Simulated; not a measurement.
## Run report: GeH₃OF₂, geometry relaxation

System: GeH₃OF₂, multiplicity 2.
Method: UKS revPBE-D4/def2-SVP.

The input holds or restrains some coordinates. It belongs to a series of runs on one base structure; here: pulled along the bonds that form and break, towards end B. Figures and captions count atoms from 1; the log counts them from 0 in places.

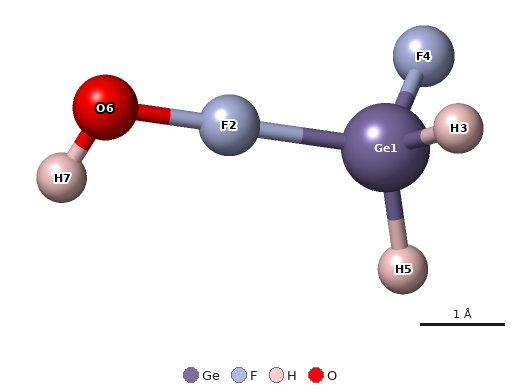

Fig. 1: The input geometry (ball-and-stick view, seen at a tilt; atoms are numbered from 1 in the order of the input). Sticks mark near contacts. Bond lengths as drawn: F–Ge 1.68 to 1.93 Å, F–O 1.53 Å, Ge–H 1.55 Å and H–O 1.01 Å.

**Input file**
```yaml
crystal:
  periodic: [false, false, false]
  atoms:
    - { symbol: Ge, position_ang: [0.0, 0.0, 0.0] }
    - { symbol: F, position_ang: [0.0, 0.0, 1.93] }
    - { symbol: H, position_ang: [1.4616, 0.0, -0.5162] }
    - { symbol: F, position_ang: [-0.7913, 1.3709, -0.5594] }
    - { symbol: H, position_ang: [-0.73, -1.2648, -0.5162] }
    - { symbol: O, position_ang: [0.0, 0.0, 3.46] }
    - { symbol: H, position_ang: [-0.5144, -0.8011, 3.7971] }
magnetization:
  spin_polarized: true
  initial_magnetization: 1
basis:
  gaussian: { orbitals: def2-SVP }
hamiltonian:
  xc: revpbe
  dispersion: d4
relax:
  f_tol: 0.15
  max_steps: 25
  restrain:
    - { distance: [1, 5], at: 1.23, k: 30.0 }
    - { distance: [0, 1], at: 2.88, k: 30.0 }
```

Launched with:
```bash
dft run input.yaml --threads 4 --pin off --max-ram 5120MiB --backend cpu --events-out ev --progress --plain --runs-dir out
```

**Log**
```
The last accepted step is kept in [file] (removed where the run ends without a failure and the disk answers)
Engine: dft, aarch64-unknown-linux-gnu
Functional definition: revPBE
  parameter kappa = 1.245
  parameter beta = 0.06672455060314922
  exchange = pbe_x(kappa = kappa, mu = beta*pi^2/3)
  correlation = pbe_c(beta = beta)
964 factors; their error is unknown
mean field evaluation 1: about -64018.2698 eV, gradient 4.2e1 eV
mean field evaluation 2: about -63917.3842 eV, gradient 1.2e2 eV
mean field evaluation 4: about -64023.6002 eV, gradient 1.1e1 eV
mean field evaluation 8: about -64024.3680 eV, gradient 2.7e-1 eV
mean field evaluation 16: about -64024.3131 eV, gradient 8.4e-4 eV
mean field -64024.31314932 eV, -2352.8501109995 hartree, gradient 4.3e-5 eV, S^2 0.753381; 1 other end points of the search recorded, 0 dependent functions left out
the calculation of the forces begins
reference -64024.31319144 eV, -2352.8501125473 hartree; 31, 30 occupied and 58, 59 virtual orbitals, 964 factors
relax step   1: F+E_penalty+E_count = -64024.57829100 eV  Δ(F+E_penalty+E_count) = +0.000e0 eV  max|allowed force component| = 8.144e0 eV/Å  E_restraint = 14.88750000 eV  max|allowed force component, restraints' pulls added| = 2.996e1 eV/Å  Δτ_max = 0.0000 Å  (46 SCF iters, accepted)
  distance F 1 - O 5 = 1.5300 Å
  distance Ge 0 - F 1 = 1.9300 Å
these checks for a lower state are left out or cut short: starts, cluster_reference, orbital_swaps, neighbouring_geometries, increment
964 factors; their error is unknown
mean field -64023.80770070 eV, -2352.8315361054 hartree, gradient 2.6e-5 eV, S^2 0.754218; 0 other end points of the search recorded, 0 dependent functions left out
[... from here on the field's lines of each further geometry are left out, up to the last ...]
relax step   2: F+E_penalty+E_count = -64024.06307148 eV  Δ(F+E_penalty+E_count) = +5.152e-1 eV  max|allowed force component| = 5.275e0 eV/Å  E_restraint = 6.17644411 eV  max|allowed force component, restraints' pulls added| = 1.996e1 eV/Å  Δτ_max = 0.1958 Å  (40 SCF iters, accepted)
relax step   3: F+E_penalty+E_count = -64023.24460435 eV  Δ(F+E_penalty+E_count) = +8.185e-1 eV  max|allowed force component| = 6.153e0 eV/Å  E_restraint = 0.95291940 eV  max|allowed force component, restraints' pulls added| = 5.483e0 eV/Å  Δτ_max = 0.1947 Å  (37 SCF iters, accepted)
relax step   4: F+E_penalty+E_count = -64023.70291114 eV  Δ(F+E_penalty+E_count) = -4.583e-1 eV  max|allowed force component| = 3.930e0 eV/Å  E_restraint = 0.27464064 eV  max|allowed force component, restraints' pulls added| = 9.058e-1 eV/Å  Δτ_max = 0.1944 Å  (34 SCF iters, accepted)
relax step   5: F+E_penalty+E_count = -64023.99908271 eV  Δ(F+E_penalty+E_count) = -2.962e-1 eV  max|allowed force component| = 3.301e0 eV/Å  E_restraint = 0.28219898 eV  max|allowed force component, restraints' pulls added| = 9.456e-1 eV/Å  Δτ_max = 0.1949 Å  (34 SCF iters, accepted)
relax step   6: F+E_penalty+E_count = -64023.98472639 eV  Δ(F+E_penalty+E_count) = +1.436e-2 eV  max|allowed force component| = 3.661e0 eV/Å  E_restraint = 0.24722393 eV  max|allowed force component, restraints' pulls added| = 2.205e-1 eV/Å  Δτ_max = 0.0719 Å  (31 SCF iters, accepted)
relax step   7: F+E_penalty+E_count = -64023.97929314 eV  Δ(F+E_penalty+E_count) = +5.433e-3 eV  max|allowed force component| = 3.730e0 eV/Å  E_restraint = 0.23841289 eV  max|allowed force component, restraints' pulls added| = 1.031e-1 eV/Å  Δτ_max = 0.0771 Å  (31 SCF iters, accepted)
relax step   8: F+E_penalty+E_count = -64023.98285530 eV  Δ(F+E_penalty+E_count) = -3.562e-3 eV  max|allowed force component| = 3.897e0 eV/Å  E_restraint = 0.26238103 eV  max|allowed force component, restraints' pulls added| = 9.799e-1 eV/Å  Δτ_max = 0.1798 Å  (34 SCF iters, rejected (line search))
relax step   9: F+E_penalty+E_count = -64023.98526739 eV  Δ(F+E_penalty+E_count) = -5.974e-3 eV  max|allowed force component| = 3.803e0 eV/Å  E_restraint = 0.24327154 eV  max|allowed force component, restraints' pulls added| = 2.560e-1 eV/Å  Δτ_max = 0.0877 Å  (31 SCF iters, accepted)
relax step  10: F+E_penalty+E_count = -64023.98597669 eV  Δ(F+E_penalty+E_count) = -7.093e-4 eV  max|allowed force component| = 3.745e0 eV/Å  E_restraint = 0.24094615 eV  max|allowed force component, restraints' pulls added| = 4.585e-2 eV/Å  Δτ_max = 0.0798 Å  (31 SCF iters, accepted)
relax step  11: F+E_penalty+E_count = -64024.00371600 eV  Δ(F+E_penalty+E_count) = -1.774e-2 eV  max|allowed force component| = 3.535e0 eV/Å  E_restraint = 0.26353129 eV  max|allowed force component, restraints' pulls added| = 7.258e-1 eV/Å  Δτ_max = 0.1489 Å  (33 SCF iters, rejected (line search))
relax step  12: F+E_penalty+E_count = -64023.99313264 eV  Δ(F+E_penalty+E_count) = -7.156e-3 eV  max|allowed force component| = 3.684e0 eV/Å  E_restraint = 0.24688803 eV  max|allowed force component, restraints' pulls added| = 2.787e-1 eV/Å  Δτ_max = 0.0733 Å  (30 SCF iters, accepted)
relax step  13: F+E_penalty+E_count = -64024.00256435 eV  Δ(F+E_penalty+E_count) = -9.432e-3 eV  max|allowed force component| = 3.564e0 eV/Å  E_restraint = 0.25382472 eV  max|allowed force component, restraints' pulls added| = 3.913e-1 eV/Å  Δτ_max = 0.0719 Å  (31 SCF iters, accepted)
relax step  14: F+E_penalty+E_count = -64023.99603265 eV  Δ(F+E_penalty+E_count) = +6.532e-3 eV  max|allowed force component| = 3.614e0 eV/Å  E_restraint = 0.23969585 eV  max|allowed force component, restraints' pulls added| = 9.570e-2 eV/Å  Δτ_max = 0.1125 Å  (32 SCF iters, accepted)
relax step  15: F+E_penalty+E_count = -64024.01382713 eV  Δ(F+E_penalty+E_count) = -1.779e-2 eV  max|allowed force component| = 3.395e0 eV/Å  E_restraint = 0.25082683 eV  max|allowed force component, restraints' pulls added| = 2.721e-1 eV/Å  Δτ_max = 0.1646 Å  (32 SCF iters, accepted)
relax step  16: F+E_penalty+E_count = -64024.06442158 eV  Δ(F+E_penalty+E_count) = -5.059e-2 eV  max|allowed force component| = 2.744e0 eV/Å  E_restraint = 0.33507991 eV  max|allowed force component, restraints' pulls added| = 1.691e0 eV/Å  Δτ_max = 0.1950 Å  (33 SCF iters, rejected (line search))
the calculation of the forces begins
reference -64023.78431288 eV, -2352.8306766186 hartree; 31, 30 occupied and 58, 59 virtual orbitals, 964 factors
relax step  17: F+E_penalty+E_count = -64024.00959469 eV  Δ(F+E_penalty+E_count) = +4.232e-3 eV  max|allowed force component| = 3.405e0 eV/Å  E_restraint = 0.23662512 eV  max|allowed force component, restraints' pulls added| = 8.523e-2 eV/Å  Δτ_max = 0.0975 Å  (32 SCF iters, accepted)
  distance F 1 - O 5 = 1.3556 Å
  distance Ge 0 - F 1 = 2.8824 Å
```

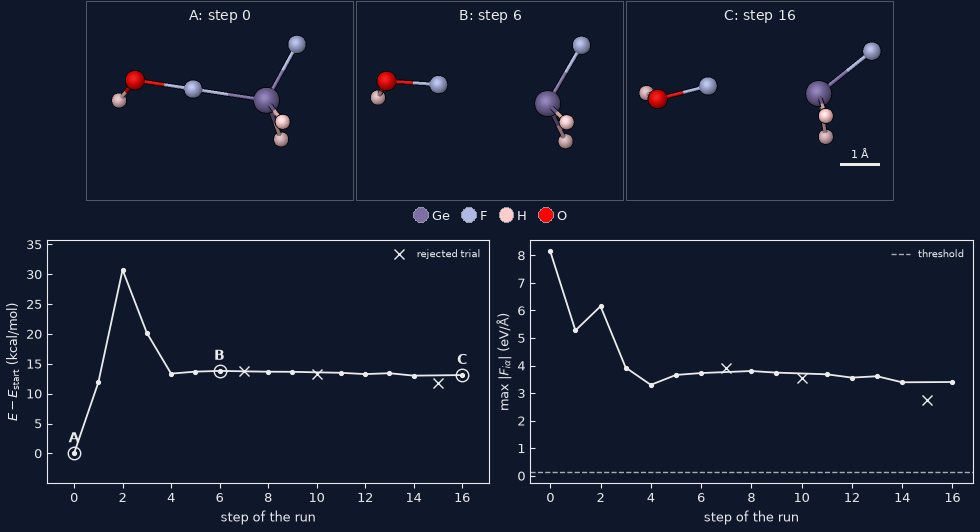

Fig. 2: Frames of the restrained relaxation (ball-and-stick view, seen at a tilt) above the curves, on which the letters mark them (the first geometry is step 0 here and step 1 in the log).

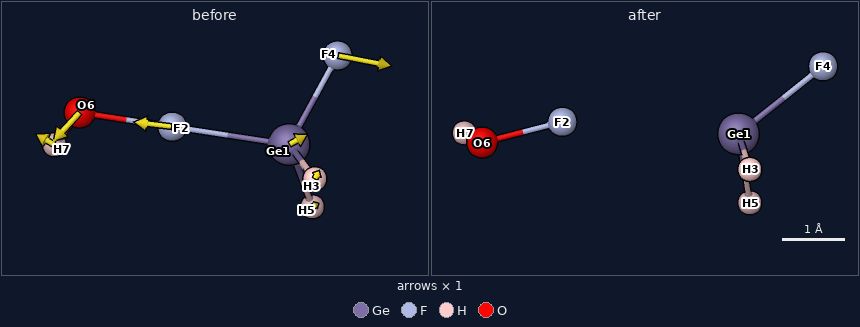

Fig. 3: Before (left) and after (right) the restrained relaxation, at one scale (ball-and-stick view, seen at a tilt). The yellow arrows give the displacements, at true length. The energy rises by 13.1 kcal/mol in 16 geometry steps. Largest force component: 8.1 eV/Å at the start, 3.4 eV/Å at the end. The line search rejected the trial steps at points 7, 10, 15 (counted from 0) and went back. The atom that moves furthest after the best rigid fit is F4 (0.92 Å). Largest moves by element: F 0.92 Å, O 0.67 Å, H 0.39 Å, Ge 0.36 Å. Among the contacts that change: Ge1–F2 1.930 → 2.882 Å, F2–O6 1.530 → 1.356 Å, Ge1–F4 1.679 → 1.783 Å, Ge1–H5 1.549 → 1.576 Å. Bonds break: Ge1–F2 (1.93 → 2.88 Å). Among the angles that change: F2–O6–H7 109.5° → 100.7°, H3–Ge1–F4 109.5° → 105.2°. (Atoms are counted from 1 in the order of the input.)

```
964 factors; their error is unknown
mean field -64023.78427103 eV, -2352.8306750807 hartree, gradient 2.4e-5 eV, S^2 0.751301; 1 other end points of the search recorded, 0 dependent functions left out
the calculation of the forces begins
reference -64023.78431288 eV, -2352.8306766186 hartree; 31, 30 occupied and 58, 59 virtual orbitals, 964 factors
Total energy: -64024.00963653 eV, -2352.8389571101 hartree
Atom 0 at    -0.103508     0.183508    -0.289300 Å, force    -0.024622     0.048562    -0.157219 eV/Å
Atom 1 at    -0.003269    -0.005523     2.585154 Å, force    -0.736242     1.257932    -3.346322 eV/Å
Atom 2 at     1.445093     0.159692    -0.570833 Å, force    -0.008247     0.003149     0.032607 eV/Å
Atom 3 at    -0.780029     1.306388    -1.497856 Å, force     0.025840    -0.045099     0.038466 eV/Å
Atom 4 at    -0.759215    -1.211173    -0.618735 Å, force     0.001655     0.004509     0.034842 eV/Å
Atom 5 at     0.267977    -0.460082     3.833107 Å, force     0.669173    -1.283747     3.404626 eV/Å
Atom 6 at    -0.641148    -0.667811     4.153763 Å, force     0.072443     0.014694    -0.007001 eV/Å
Dipole moment:    -0.161447    -0.347662     0.538410 e Å
```

**Trajectory as extended XYZ (Å, eV, eV/Å), 17 frames, from step=1 to step=17**
```
7
Properties=species:S:1:pos:R:3:forces:R:3 step=1 energy=-64024.57829
Ge    0.0000    0.0000    0.0000    1.4062  -2.3795   0.8664
F     0.0000    0.0000    1.9300   -0.2146  -0.1931  -7.5426
H     1.4616    0.0000   -0.5162    0.1682   0.2104   0.0781
F    -0.7913    1.3709   -0.5594   -1.2553   2.1583  -0.7755
H    -0.7300   -1.2648   -0.5162   -0.2893  -0.0786   0.0611
O     0.0000    0.0000    3.4600   -0.1742  -0.2997   8.1439
H    -0.5144   -0.8011    3.7971    0.3589   0.5822  -0.8314
7
Properties=species:S:1:pos:R:3:forces:R:3 step=2 energy=-64024.06307
Ge    0.0145   -0.0245   -0.1937    0.7228  -1.1852   2.0633
F     0.0028   -0.0025    2.0890   -0.1551  -0.2886  -4.9945
H     1.4887    0.0076   -0.5332    0.5932   0.1831  -0.5070
F    -0.8143    1.4100   -0.5862   -0.8503   1.4525  -0.7811
H    -0.7503   -1.2852   -0.5336   -0.4694  -0.4410  -0.5142
O     0.0030    0.0056    3.5537   -0.0327  -0.0399   5.2755
H    -0.5186   -0.8059    3.7994    0.1915   0.3192  -0.5420
7
Properties=species:S:1:pos:R:3:forces:R:3 step=3 energy=-64023.24460
Ge    0.0271   -0.0452   -0.3625    0.3570  -0.6014   1.5218
F    -0.0059   -0.0014    2.2834    0.0670   0.1172  -6.0149
H     1.5119    0.0122   -0.5584    0.6900   0.2089  -0.6482
F    -0.8300    1.4370   -0.6056   -0.5190   0.8792  -0.6263
H    -0.7661   -1.3030   -0.5589   -0.5284  -0.4924  -0.6587
O     0.0065    0.0100    3.6081   -0.1336  -0.2374   6.1534
H    -0.5176   -0.8046    3.7892    0.0670   0.1259   0.2729
7
Properties=species:S:1:pos:R:3:forces:R:3 step=4 energy=-64023.70291
Ge    0.0444   -0.0689   -0.4061   -0.2220   0.3635   1.6152
F     0.0054    0.0694    2.4409    0.0889   0.3327  -3.9296
H     1.5375    0.0313   -0.7046    0.3244   0.0691  -0.6557
F    -0.8316    1.4417   -0.7320    0.1058  -0.1864  -0.4261
H    -0.7948   -1.3104   -0.7057   -0.2093  -0.2356  -0.6509
O    -0.0022   -0.0200    3.8000   -0.0168  -0.2473   3.8649
H    -0.5327   -0.8381    3.9029   -0.0710  -0.0961   0.1823
7
Properties=species:S:1:pos:R:3:forces:R:3 step=5 energy=-64023.99908
Ge    0.0359   -0.0571   -0.2775   -0.3140   0.5816  -0.3419
F     0.0367    0.1306    2.5905    0.1373   0.5245  -3.3011
H     1.5028    0.0370   -0.8581   -0.0926  -0.0570   0.0035
F    -0.8110    1.4044   -0.9221    0.3185  -0.5538   0.2446
H    -0.7845   -1.2785   -0.8586    0.0938   0.0402   0.0089
O    -0.0016   -0.0576    3.9439   -0.1703  -0.5847   3.2472
H    -0.5524   -0.8738    3.9772    0.0272   0.0492   0.1388
7
Properties=species:S:1:pos:R:3:forces:R:3 step=6 energy=-64023.98473
Ge    0.0334   -0.0335   -0.2883   -0.0742   0.1269  -0.1172
F    -0.0023    0.0772    2.5875   -0.0555   0.4690  -3.6611
H     1.4916    0.0410   -0.8711    0.0343  -0.0128  -0.0101
F    -0.8053    1.3955   -0.9422    0.0409  -0.0642   0.0384
H    -0.7594   -1.2641   -0.8670    0.0015  -0.0422  -0.0022
O     0.0376   -0.0698    3.9373   -0.0408  -0.5940   3.6291
H    -0.5697   -0.8414    4.0390    0.0939   0.1173   0.1232
7
Properties=species:S:1:pos:R:3:forces:R:3 step=7 energy=-64023.97929
Ge    0.0349   -0.0319   -0.3001   -0.0310   0.0488  -0.1040
F    -0.0183    0.0149    2.5791   -0.1931   0.2810  -3.7283
H     1.4956    0.0566   -0.8801    0.0077  -0.0115  -0.0008
F    -0.8098    1.3980   -0.9368    0.0107  -0.0141   0.0123
H    -0.7496   -1.2633   -0.8933    0.0128  -0.0182   0.0024
O     0.0603   -0.0759    3.9298    0.2894  -0.1861   3.7301
H    -0.5872   -0.7934    4.0968   -0.0966  -0.0999   0.0883
7
Properties=species:S:1:pos:R:3:forces:R:3 step=8 energy=-64023.98286 accepted=F
Ge    0.0337   -0.0204   -0.3233    0.0501  -0.1074  -0.0604
F    -0.0169   -0.1195    2.5633   -0.4024  -0.0464  -3.4008
H     1.4983    0.0939   -0.8955   -0.0240   0.0072   0.0122
F    -0.8325    1.4004   -0.9372   -0.0446   0.0792  -0.0391
H    -0.7198   -1.2643   -0.9375    0.0141   0.0222   0.0120
O     0.1279   -0.1097    3.9175   -0.5590  -0.6587   3.8972
H    -0.6650   -0.6753    4.2080    0.9657   0.7039  -0.4210
7
Properties=species:S:1:pos:R:3:forces:R:3 step=9 energy=-64023.98527
Ge    0.0297   -0.0234   -0.3089    0.0057  -0.0104  -0.0803
F     0.0033   -0.0426    2.5732   -0.2556   0.1599  -3.6457
H     1.4933    0.0748   -0.8814    0.0008   0.0031   0.0033
F    -0.8254    1.3991   -0.9436   -0.0092   0.0128  -0.0104
H    -0.7327   -1.2669   -0.9071    0.0013  -0.0016   0.0029
O     0.0961   -0.1015    3.9261    0.0053  -0.3935   3.8032
H    -0.6384   -0.7346    4.1370    0.2517   0.2296  -0.0729
7
Properties=species:S:1:pos:R:3:forces:R:3 step=10 energy=-64023.98598
Ge    0.0093    0.0048   -0.3044    0.0098  -0.0050  -0.1349
F     0.0081   -0.0554    2.5790   -0.3271   0.2517  -3.6531
H     1.4874    0.0819   -0.8445   -0.0040   0.0093   0.0257
F    -0.8287    1.3988   -1.0233   -0.0021  -0.0024   0.0038
H    -0.7280   -1.2640   -0.8830   -0.0059   0.0034   0.0226
O     0.1262   -0.1457    3.9275    0.2877  -0.2988   3.7454
H    -0.6483   -0.7156    4.1440    0.0416   0.0418  -0.0095
7
Properties=species:S:1:pos:R:3:forces:R:3 step=11 energy=-64024.00372 accepted=F
Ge   -0.0252    0.0536   -0.3113   -0.0805   0.1482  -0.0860
F     0.0061   -0.0620    2.5726   -0.4108   0.5661  -3.4909
H     1.4949    0.1139   -0.7403   -0.1189  -0.0218  -0.0214
F    -0.8372    1.3942   -1.1720    0.1218  -0.1958   0.0606
H    -0.7424   -1.2682   -0.8009    0.0722   0.0779  -0.0213
O     0.2027   -0.2543    3.9070   -0.1526  -0.8194   3.5348
H    -0.6731   -0.6723    4.1402    0.5688   0.2449   0.0242
7
Properties=species:S:1:pos:R:3:forces:R:3 step=12 energy=-64023.99313
Ge   -0.0046    0.0250   -0.3049    0.0782  -0.1278  -0.0169
F     0.0050   -0.0511    2.5767   -0.4070   0.4451  -3.6042
H     1.4869    0.0972   -0.8068   -0.0142  -0.0002   0.0108
F    -0.8319    1.3890   -1.0753   -0.0781   0.1268  -0.0841
H    -0.7281   -1.2649   -0.8534    0.0098   0.0087   0.0094
O     0.1674   -0.2053    3.9164    0.1811  -0.5834   3.6845
H    -0.6688   -0.6849    4.1425    0.2301   0.1309   0.0005
7
Properties=species:S:1:pos:R:3:forces:R:3 step=13 energy=-64024.00256
Ge   -0.0196    0.0466   -0.3002   -0.0318   0.0528  -0.1525
F     0.0057   -0.0446    2.5814   -0.4593   0.6294  -3.5013
H     1.4822    0.1053   -0.7741   -0.0189   0.0109   0.0235
F    -0.8385    1.3878   -1.1417    0.0433  -0.0723   0.0318
H    -0.7208   -1.2650   -0.8271    0.0021   0.0183   0.0233
O     0.1990   -0.2694    3.9087    0.1632  -0.7596   3.5642
H    -0.6821   -0.6557    4.1483    0.3016   0.1205   0.0111
7
Properties=species:S:1:pos:R:3:forces:R:3 step=14 energy=-64023.99603
Ge   -0.0459    0.0870   -0.2968   -0.0152   0.0279  -0.1205
F     0.0064   -0.0361    2.5827   -0.5797   0.8085  -3.5364
H     1.4725    0.1188   -0.7123   -0.0050   0.0058   0.0215
F    -0.8258    1.3711   -1.2522    0.0143  -0.0254   0.0039
H    -0.7297   -1.2528   -0.7693   -0.0001   0.0036   0.0221
O     0.2200   -0.3261    3.8904    0.5013  -0.8544   3.6143
H    -0.6715   -0.6569    4.1527    0.0843   0.0340  -0.0050
7
Properties=species:S:1:pos:R:3:forces:R:3 step=15 energy=-64024.01383
Ge   -0.0835    0.1489   -0.2977   -0.0818   0.1391  -0.2183
F     0.0042   -0.0283    2.5791   -0.6592   0.9751  -3.3076
H     1.4610    0.1366   -0.6184   -0.0606   0.0181   0.0101
F    -0.8058    1.3492   -1.4141    0.1240  -0.2086   0.1416
H    -0.7468   -1.2350   -0.6721    0.0137   0.0620   0.0131
O     0.2494   -0.3960    3.8645    0.5906  -1.0181   3.3950
H    -0.6527   -0.6704    4.1540    0.0734   0.0324  -0.0339
7
Properties=species:S:1:pos:R:3:forces:R:3 step=16 energy=-64024.06442 accepted=F
Ge   -0.1222    0.2166   -0.2807   -0.1427   0.2074  -0.5565
F    -0.0131    0.0321    2.5942   -0.4723   1.2708  -2.5193
H     1.4374    0.1790   -0.5270   -0.0750   0.0350   0.0607
F    -0.7754    1.2824   -1.5842    0.2039  -0.3307   0.4135
H    -0.7543   -1.2049   -0.5707    0.0101   0.0969   0.0726
O     0.2966   -0.5720    3.7951   -0.6842  -1.2369   2.7444
H    -0.6431   -0.6283    4.1685    1.1601  -0.0424  -0.2154
7
Properties=species:S:1:pos:R:3:forces:R:3 step=17 energy=-64024.00960
Ge   -0.1035    0.1835   -0.2893   -0.0246   0.0486  -0.1572
F    -0.0033   -0.0055    2.5852   -0.7362   1.2579  -3.3463
H     1.4451    0.1597   -0.5708   -0.0082   0.0031   0.0326
F    -0.7800    1.3064   -1.4979    0.0258  -0.0451   0.0385
H    -0.7592   -1.2112   -0.6187    0.0017   0.0045   0.0348
O     0.2680   -0.4601    3.8331    0.6692  -1.2837   3.4046
H    -0.6411   -0.6678    4.1538    0.0724   0.0147  -0.0070
```

**Results in brief**

```tsv
quantity	value
outcome	converged under the restraints of the input
total energy	−64024.0096 eV
mean-field energy	−64023.7843 eV
⟨S²⟩	0.751
largest force (length of the vector) at the end, held atoms and coordinates included	3.700 eV/Å
hardware	4 threads of Arm Neoverse V2, 24 GiB of memory available, shared host
wall time	16 s (CPU time 58 s)
peak memory	0.16 GiB
```
